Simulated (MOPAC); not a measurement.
Energy and gradient calculation of C3H11AsGe

The run: energy and gradient calculation of C3H11AsGe. Method and program: PM6-D3, closed shell, dispersion D3 (MOPAC 23.2.5).

The geometry comes from this level: GFN2-xTB.

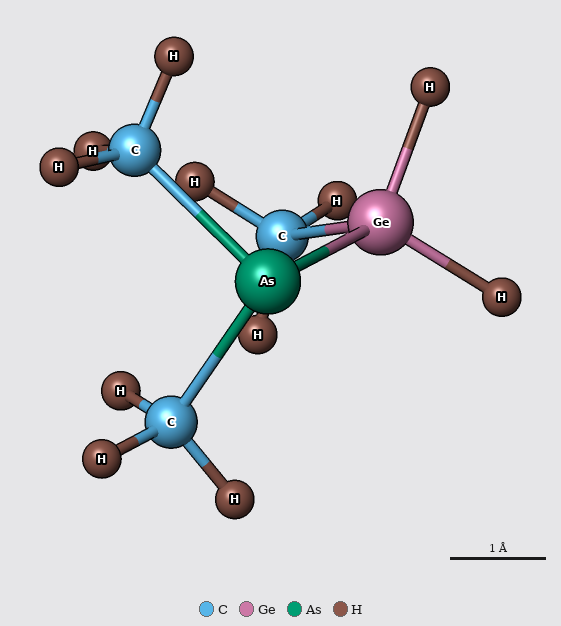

Figure 1. The input geometry (ball-and-stick view, seen at a tilt). Sticks mark near contacts.

## Input file (calc.mop)
```
PM6-D3 GRADIENTS DISP SCFCRT=1D-6 PL 1SCF AUX(PRECISION=6) T=10M THREADS=1


C     0.000000  0    0.000000  0    0.000000  0   0   0   0
Ge    1.985271  1    0.000000  0    0.000000  0   1   0   0
As    2.422502  1  115.697040  1    0.000000  0   2   1   0
C     1.981115  1   95.539050  1   36.452800  1   3   2   1
C     1.980872  1   96.669890  1   95.649490  1   3   4   2
H     1.087605  1  111.047930  1   55.512660  1   1   2   3
H     1.087330  1  108.213540  1  121.836450  1   1   6   2
H     1.085110  1  108.124200  1 -116.766630  1   1   7   6
H     1.519315  1  105.835960  1  -57.665140  1   2   1   8
H     1.520107  1  101.632830  1 -110.673990  1   2   9   1
H     1.089307  1  110.251800  1  163.773280  1   4   3   5
H     1.089974  1  107.921220  1 -119.845010  1   4  11   3
H     1.088596  1  108.919560  1 -117.536780  1   4  11  12
H     1.089221  1  110.207740  1 -167.302570  1   5   3   4
H     1.090087  1  108.029620  1  119.902110  1   5  14   3
H     1.088807  1  108.783940  1  117.452450  1   5  14  15
```

Run on 1 thread of Arm Neoverse N1, 98 GiB of memory available, shared host.

Launched with:
```bash
mopac calc.mop
```

## The program's output
```
MOPAC v23.2.5
PM6-D3 CALCULATION RESULTS

 *  PM6-D3     - CORRECT DISPERSION USING D3 METHOD
 *  1SCF       - DO 1 SCF AND THEN STOP
 *  THREADS=1  - MULTI-THREADING NOT USED
 *  SCFCRT     - DEFAULT SCF CRITERION REPLACED BY   0.100E-05
 *  AUX        - OUTPUT AUXILIARY INFORMATION
 *  GRADIENTS  - ALL GRADIENTS TO BE PRINTED
 *  DISP       - PRINT DISPERSION AND HYDROGEN BOND ENERGIES
 *  PL         - MONITOR CONVERGENCE IN DENSITY MATRIX
PM6-D3 GRADIENTS DISP SCFCRT=1D-6 PL 1SCF AUX(PRECISION=6) T=10M THREADS=1

  ATOM    CHEMICAL      BOND LENGTH      BOND ANGLE     TWIST ANGLE
 NUMBER    SYMBOL       (ANGSTROMS)      (DEGREES)       (DEGREES)
   (I)                     NA:I           NB:NA:I       NC:NB:NA:I       NA    NB    NC
     1       C          0.00000000       0.0000000       0.0000000        0     0     0
     2      Ge          1.98527100  *    0.0000000       0.0000000        1     0     0
     3      As          2.42250200  *  115.6970400  *    0.0000000        2     1     0
     4       C          1.98111500  *   95.5390500  *   36.4528000  *     3     2     1
     5       C          1.98087200  *   96.6698900  *   95.6494900  *     3     4     2
     6       H          1.08760500  *  111.0479300  *   55.5126600  *     1     2     3
     7       H          1.08733000  *  108.2135400  *  121.8364500  *     1     6     2
     8       H          1.08511000  *  108.1242000  * -116.7666300  *     1     7     6
     9       H          1.51931500  *  105.8359600  *  -57.6651400  *     2     1     8
    10       H          1.52010700  *  101.6328300  * -110.6739900  *     2     9     1
    11       H          1.08930700  *  110.2518000  *  163.7732800  *     4     3     5
    12       H          1.08997400  *  107.9212200  * -119.8450100  *     4    11     3
    13       H          1.08859600  *  108.9195600  * -117.5367800  *     4    11    12
    14       H          1.08922100  *  110.2077400  * -167.3025700  *     5     3     4
    15       H          1.09008700  *  108.0296200  *  119.9021100  *     5    14     3
    16       H          1.08880700  *  108.7839400  *  117.4524500  *     5    14    15

          CARTESIAN COORDINATES

    NO.       ATOM           X           Y           Z

     1         C          0.0000      0.0000      0.0000
     2        Ge          1.9853      0.0000      0.0000
     3        As          3.0357      2.1829      0.0000
     4         C          1.6894      3.0430      1.1716
     5         C          2.2409      2.7547     -1.7220
     6         H         -0.3906      0.5747     -0.8366
     7         H         -0.3864      0.4329      0.9196
     8         H         -0.3802     -1.0130     -0.0820
     9         H          2.3999     -0.8789      1.1679
    10         H          2.4073     -0.8494     -1.1879
    11         H          1.7500      2.6336      2.1793
    12         H          1.8845      4.1136      1.2323
    13         H          0.6796      2.8979      0.7918
    14         H          2.6950      2.2064     -2.5464
    15         H          2.4282      3.8169     -1.8795
    16         H          1.1650      2.5891     -1.7414

           Empirical Formula: C3 H11 Ge As  =    16 atoms

      MOLECULAR POINT GROUP   :   C1

      RHF CALCULATION, NO. OF DOUBLY OCCUPIED LEVELS = 16

  SCF CRITERION =    0.1000E-05
 ITERATION   1 PLS= 0.100E+01 0.000E+00 ENERGY     5270.892023 DELTAE 5170.8920228
 ITERATION   2 PLS= 0.129E+01 0.000E+00 ENERGY       99.615781 DELTAE-5171.2762415
 ITERATION   3 PLS= 0.139E+00 0.000E+00 ENERGY       63.251857 DELTAE  -36.3639242
 ITERATION   4 PLS= 0.830E-01 0.000E+00 ENERGY       27.673238 DELTAE  -35.5786191
 ITERATION   5 PLS= 0.197E-01 0.000E+00 ENERGY       43.900810 DELTAE   16.2275721
 ITERATION   6 PLS= 0.181E-01 0.000E+00 ENERGY       43.045316 DELTAE   -0.8554938
 ITERATION   7 PLS= 0.527E-01 0.000E+00 ENERGY       38.114584 DELTAE   -4.9307320
 ITERATION   8 PLS= 0.443E-01 0.000E+00 ENERGY       41.844615 DELTAE    3.7300307
 ITERATION   9 PLS= 0.156E-01 0.000E+00 ENERGY       41.734452 DELTAE   -0.1101634
 ITERATION  10 PLS= 0.311E-02 0.000E+00 ENERGY       41.722251 DELTAE   -0.0122009
 ITERATION  11 PLS= 0.176E-02 0.000E+00 ENERGY       41.722799 DELTAE    0.0005483
 ITERATION  12 PLS= 0.702E-03 0.000E+00 ENERGY       41.722645 DELTAE   -0.0001543
 ITERATION  13 PLS= 0.260E-03 0.000E+00 ENERGY       41.722602 DELTAE   -0.0000422
 ITERATION  14 PLS= 0.176E-03 0.000E+00 ENERGY       41.722609 DELTAE    0.0000063
 ITERATION  15 PLS= 0.633E-04 0.000E+00 ENERGY       41.722607 DELTAE   -0.0000013

 -------------------------------------------------------------------------------
 PM6-D3 GRADIENTS DISP SCFCRT=1D-6 PL 1SCF AUX(PRECISION=6) T=10M THREADS=1

     1SCF WAS SPECIFIED, SO BFGS WAS NOT USED
     SCF FIELD WAS ACHIEVED

                              PM6-D3 CALCULATION

          FINAL HEAT OF FORMATION =         41.72261 KCAL/MOL =     174.56739 KJ/MOL

          TOTAL ENERGY            =     -16628.49385 KCAL/MOL = ELECTRONIC ENERGY + CORE-CORE REPULSION
          ENERGY OF ATOMS         =      16673.31082 KCAL/MOL
                              SUM =         44.81697 KCAL/MOL
          DISPERSION ENERGY       =         -3.09436 KCAL/MOL
                              SUM =         41.72261 KCAL/MOL = FINAL HEAT OF FORMATION

          TOTAL ENERGY            =       -721.07974 EV
          ELECTRONIC ENERGY       =      -2952.29767 EV
          CORE-CORE REPULSION     =       2231.21792 EV
          COSMO AREA              =        158.46 SQUARE ANGSTROMS
          COSMO VOLUME            =        162.68 CUBIC ANGSTROMS

          GRADIENT NORM           =        107.03549          =       26.75887 PER ATOM
          IONIZATION POTENTIAL    =          8.987850 EV
          HOMO LUMO ENERGIES (EV) =         -8.988  0.738
          NO. OF FILLED LEVELS    =         16
          MOLECULAR WEIGHT        =        194.6315         POINT GROUP:  C1

          MOLECULAR DIMENSIONS (Angstroms)

            Atom       Atom       Distance
            H    15    H     8     5.86907
            H    11    H    10     4.64641
            H     6    H     9     3.69826

          SCF CALCULATIONS        =          1

          WALL-CLOCK TIME         =      0.023 SECONDS
          COMPUTATION TIME        =      0.024 SECONDS

          LARGEST ATOMIC GRADIENTS

          Atom     Label                     Cartesian Gradients           Cartesian Coordinates       |Gradient|
                                           X          Y          Z        X          Y          Z

             3      As                -102.858      6.402      0.000    3.03570    2.18292    0.00000    103.057
             5       C                   3.823     -8.368    -13.131    2.24093    2.75465   -1.72201     16.033
             4       C                   4.374    -10.871     -0.102    1.68942    3.04296    1.17160     11.719
            10       H                  -6.567     -9.089      0.145    2.40733   -0.84944   -1.18788     11.214
             2      Ge                   9.749      0.000      0.000    1.98527    0.00000    0.00000      9.749
             9       H                  -6.699     -0.607      0.433    2.39987   -0.87893    1.16786      6.740
            16       H                  -3.714      2.122      4.207    1.16496    2.58907   -1.74136      5.999
            13       H                  -3.915      2.438     -3.790    0.67961    2.89787    0.79176      5.970
             8       H                  -4.281      0.004      0.975   -0.38018   -1.01301   -0.08204      4.391
            14       H                  -4.033     -0.249     -0.314    2.69504    2.20643   -2.54642      4.053

       FINAL  POINT  AND  DERIVATIVES

   PARAMETER     ATOM    TYPE            VALUE        GRADIENT
      1          2 Ge    BOND            1.985271      9.748928  KCAL/ANGSTROM
      2          3 As    BOND            2.422502   -102.857584  KCAL/ANGSTROM
      3          3 As    ANGLE         115.697040      6.401825  KCAL/RADIAN
      4          4  C    BOND            1.981115      4.374311  KCAL/ANGSTROM
      5          4  C    ANGLE          95.539050    -10.871139  KCAL/RADIAN
      6          4  C    DIHEDRAL       36.452800     -0.102029  KCAL/RADIAN
      7          5  C    BOND            1.980872      3.822559  KCAL/ANGSTROM
      8          5  C    ANGLE          96.669890     -8.367941  KCAL/RADIAN
      9          5  C    DIHEDRAL       95.649490    -13.131330  KCAL/RADIAN
     10          6  H    BOND            1.087605     -2.967398  KCAL/ANGSTROM
     11          6  H    ANGLE         111.047930     -0.198206  KCAL/RADIAN
     12          6  H    DIHEDRAL       55.512660     -0.557195  KCAL/RADIAN
     13          7  H    BOND            1.087330     -3.227763  KCAL/ANGSTROM
     14          7  H    ANGLE         108.213540      0.485251  KCAL/RADIAN
     15          7  H    DIHEDRAL      121.836450      0.015423  KCAL/RADIAN
     16          8  H    BOND            1.085110     -4.280936  KCAL/ANGSTROM
     17          8  H    ANGLE         108.124200      0.004460  KCAL/RADIAN
     18          8  H    DIHEDRAL     -116.766630      0.974918  KCAL/RADIAN
     19          9  H    BOND            1.519315     -6.698593  KCAL/ANGSTROM
     20          9  H    ANGLE         105.835960     -0.607333  KCAL/RADIAN
     21          9  H    DIHEDRAL      -57.665140      0.433339  KCAL/RADIAN
     22         10  H    BOND            1.520107     -6.566805  KCAL/ANGSTROM
     23         10  H    ANGLE         101.632830     -9.089478  KCAL/RADIAN
     24         10  H    DIHEDRAL     -110.673990      0.144859  KCAL/RADIAN
     25         11  H    BOND            1.089307     -4.019434  KCAL/ANGSTROM
     26         11  H    ANGLE         110.251800     -0.172472  KCAL/RADIAN
     27         11  H    DIHEDRAL      163.773280      0.009310  KCAL/RADIAN
     28         12  H    BOND            1.089974     -3.810192  KCAL/ANGSTROM
     29         12  H    ANGLE         107.921220      0.727029  KCAL/RADIAN
     30         12  H    DIHEDRAL     -119.845010     -0.879200  KCAL/RADIAN
     31         13  H    BOND            1.088596     -3.915407  KCAL/ANGSTROM
     32         13  H    ANGLE         108.919560      2.437754  KCAL/RADIAN
     33         13  H    DIHEDRAL     -117.536780     -3.790082  KCAL/RADIAN
     34         14  H    BOND            1.089221     -4.033441  KCAL/ANGSTROM
     35         14  H    ANGLE         110.207740     -0.249004  KCAL/RADIAN
     36         14  H    DIHEDRAL     -167.302570     -0.314013  KCAL/RADIAN
     37         15  H    BOND            1.090087     -3.704140  KCAL/ANGSTROM
     38         15  H    ANGLE         108.029620      0.851698  KCAL/RADIAN
     39         15  H    DIHEDRAL      119.902110      1.306858  KCAL/RADIAN
     40         16  H    BOND            1.088807     -3.714427  KCAL/ANGSTROM
     41         16  H    ANGLE         108.783940      2.121612  KCAL/RADIAN
     42         16  H    DIHEDRAL      117.452450      4.206547  KCAL/RADIAN

  ATOM    CHEMICAL      BOND LENGTH      BOND ANGLE     TWIST ANGLE
 NUMBER    SYMBOL       (ANGSTROMS)      (DEGREES)       (DEGREES)
   (I)                     NA:I           NB:NA:I       NC:NB:NA:I       NA    NB    NC
     1       C          0.00000000       0.0000000       0.0000000        0     0     0
     2      Ge          1.98527100  *    0.0000000       0.0000000        1     0     0
     3      As          2.42250200  *  115.6970400  *    0.0000000        2     1     0
     4       C          1.98111500  *   95.5390500  *   36.4528000  *     3     2     1
     5       C          1.98087200  *   96.6698900  *   95.6494900  *     3     4     2
     6       H          1.08760500  *  111.0479300  *   55.5126600  *     1     2     3
     7       H          1.08733000  *  108.2135400  *  121.8364500  *     1     6     2
     8       H          1.08511000  *  108.1242000  * -116.7666300  *     1     7     6
     9       H          1.51931500  *  105.8359600  *  -57.6651400  *     2     1     8
    10       H          1.52010700  *  101.6328300  * -110.6739900  *     2     9     1
    11       H          1.08930700  *  110.2518000  *  163.7732800  *     4     3     5
    12       H          1.08997400  *  107.9212200  * -119.8450100  *     4    11     3
    13       H          1.08859600  *  108.9195600  * -117.5367800  *     4    11    12
    14       H          1.08922100  *  110.2077400  * -167.3025700  *     5     3     4
    15       H          1.09008700  *  108.0296200  *  119.9021100  *     5    14     3
    16       H          1.08880700  *  108.7839400  *  117.4524500  *     5    14    15

                             CARTESIAN COORDINATES

   1    C        0.000000000     0.000000000     0.000000000
   2   Ge        1.985271000     0.000000000     0.000000000
   3   As        3.035698228     2.182915156     0.000000000
   4    C        1.689415983     3.042964849     1.171603724
   5    C        2.240929539     2.754651852    -1.722008642
   6    H       -0.390612028     0.574740325    -0.836648336
   7    H       -0.386416892     0.432863655     0.919563794
   8    H       -0.380183055    -1.013011953    -0.082044740
   9    H        2.399867908    -0.878934939     1.167861656
  10    H        2.407329035    -0.849437516    -1.187875504
  11    H        1.749956936     2.633614686     2.179252958
  12    H        1.884480908     4.113625447     1.232257496
  13    H        0.679609762     2.897871771     0.791760803
  14    H        2.695035668     2.206434458    -2.546416125
  15    H        2.428162897     3.816927053    -1.879503835
  16    H        1.164960950     2.589068347    -1.741357577

           Empirical Formula: C3 H11 Ge As  =    16 atoms

      MOLECULAR POINT GROUP   :   C1

                  EIGENVALUES
 -24.88932 -24.38774 -24.26402 -18.29382 -15.20128 -14.41378 -14.10469 -13.95961
 -13.62834 -13.44030 -13.28672 -11.46303 -11.20104 -10.60665 -10.06690  -8.98785
   0.73774   1.46009   2.02697   2.18987   2.78158   3.69927   6.00939   6.03045
   6.03326   6.06933   6.08687   6.16002   6.98204   7.12498   7.14517  51.99150
  52.02725  52.07732  52.37045  52.60300

              NET ATOMIC CHARGES AND DIPOLE CONTRIBUTIONS

  ATOM NO.   TYPE          CHARGE      No. of ELECS.   s-Pop       p-Pop       d-Pop
    1          C          -0.521613        4.5216     1.08301     3.43861
    2         Ge          -0.329910        4.3299     1.21830     3.11161
    3         As           0.450382        4.5496     1.75379     2.78169     0.01414
    4          C          -0.661061        4.6611     1.07939     3.58167
    5          C          -0.663782        4.6638     1.07964     3.58414
    6          H           0.158648        0.8414     0.84135
    7          H           0.159650        0.8404     0.84035
    8          H           0.158327        0.8417     0.84167
    9          H           0.104673        0.8953     0.89533
   10          H           0.105145        0.8949     0.89485
   11          H           0.172328        0.8277     0.82767
   12          H           0.169343        0.8307     0.83066
   13          H           0.178441        0.8216     0.82156
   14          H           0.171491        0.8285     0.82851
   15          H           0.170150        0.8298     0.82985
   16          H           0.177788        0.8222     0.82221
 DIPOLE           X         Y         Z       TOTAL
 POINT-CHG.     1.214     0.564     0.127     1.345
 HYBRID        -1.625    -0.184    -0.275     1.659
 SUM           -0.411     0.380    -0.148     0.579

          ATOMIC ORBITAL ELECTRON POPULATIONS

     Atom    s        px        py        pz      x^2-y^2     xz        z^2       yz        xy
    1  C   1.08301   1.07115   1.18297   1.18449
    2 Ge   1.21830   0.94001   1.08632   1.08528
    3 As   1.75379   1.11277   0.85052   0.81841   0.00181   0.00422   0.00339   0.00208   0.00263
    4  C   1.07939   1.20194   1.18852   1.19121
    5  C   1.07964   1.20116   1.18976   1.19323
    6  H   0.84135
    7  H   0.84035
    8  H   0.84167
    9  H   0.89533
   10  H   0.89485
   11  H   0.82767
   12  H   0.83066
   13  H   0.82156
   14  H   0.82851
   15  H   0.82985
   16  H   0.82221

 *                    *
 * JOB ENDED NORMALLY *
 *                    *

 TOTAL JOB TIME:             0.03 SECONDS

 == MOPAC DONE ==
```

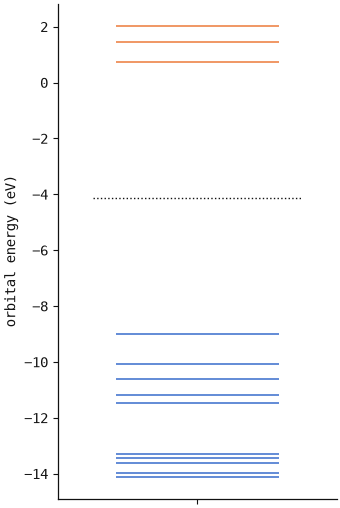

Figure 2. Orbital energies near the frontier; the dotted line parts filled from empty levels, and levels within 0.02 eV of each other stand side by side. Highest filled −8.99 eV, lowest empty 0.74 eV, 9.73 eV apart.

## Summary

- outcome: converged
- total energy: −26.499192 hartree
- dispersion energy: −0.004931 hartree
- heat of formation: 41.72 kcal/mol
- basis functions: 36
- HOMO: −8.99 eV
- LUMO: 0.74 eV
- dipole moment: 0.58 D
- peak memory: 0.071 GiB

## Remarks

MOPAC's energies along a path are heats of formation.
